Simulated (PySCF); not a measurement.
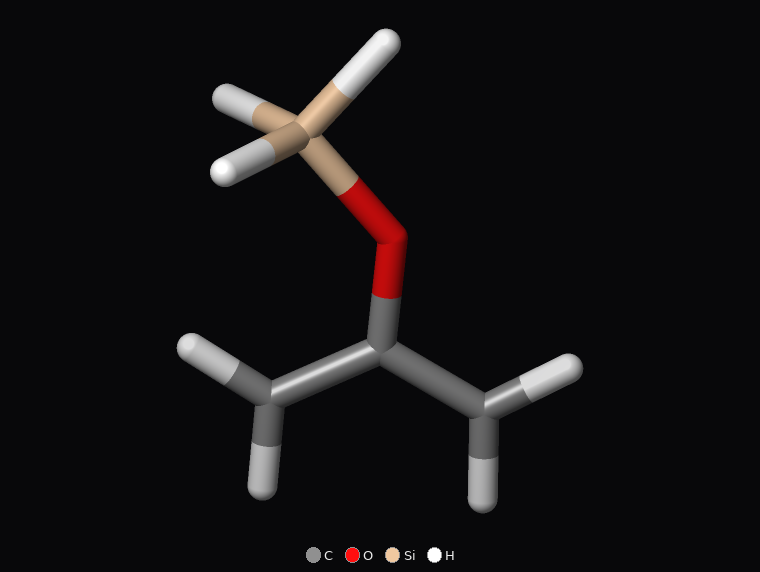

Charge 0, doublet. The geometry was computed by an optimisation with GFN2-xTB. No frequency run is at hand to confirm it as a minimum. Method: UKS B3LYP, pcH-1 on C H O Si, non-relativistic (PySCF 2.14.0).

What does the calculation give?

The species is C3H7OSi (`[CH2]C(=C)O[SiH3]`).
- ⟨S²⟩ of the determinant: 0.777
- isotropic g value: 2.00255

The geometry is semi-empirical. Around Si such bond lengths and angles can be off by a tenth of an ångström or more and by several degrees, and values that hang on the shape move with them.

The PySCF run behind this (12 atoms in its input) took 30 s of wall time on one thread of Arm Neoverse V1, with a peak memory of 0.79 GiB. The host was shared, so the time is rough.
